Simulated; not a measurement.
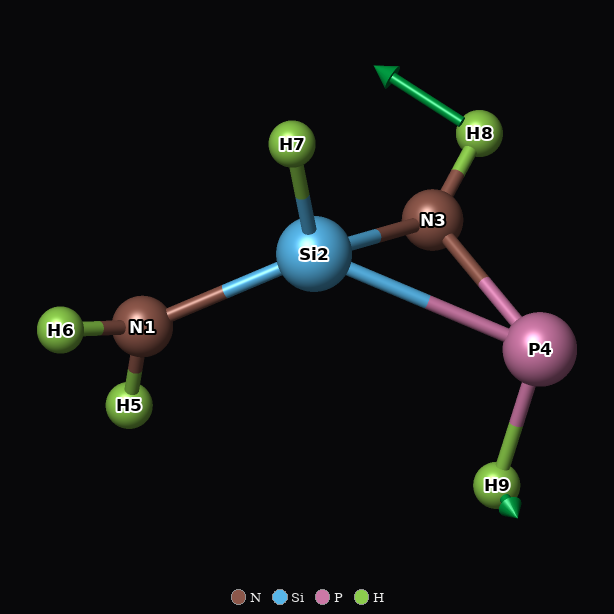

The arrows show one normal mode. Harmonic vibrations computed with RKS PBE0-D4/def2-TZVP at a stationary point of the same level.

At what wavenumber does it lie?

Answer. 1051 cm⁻¹; it is mode 15 of 21 counted from the lowest.

Cost: the PBE0-D4/def2-TZVP vibrational analysis behind this (9 atoms in its input) took 2.3 min of wall time on 2 threads of Arm Neoverse V1. The host was shared, and the program was a development build.
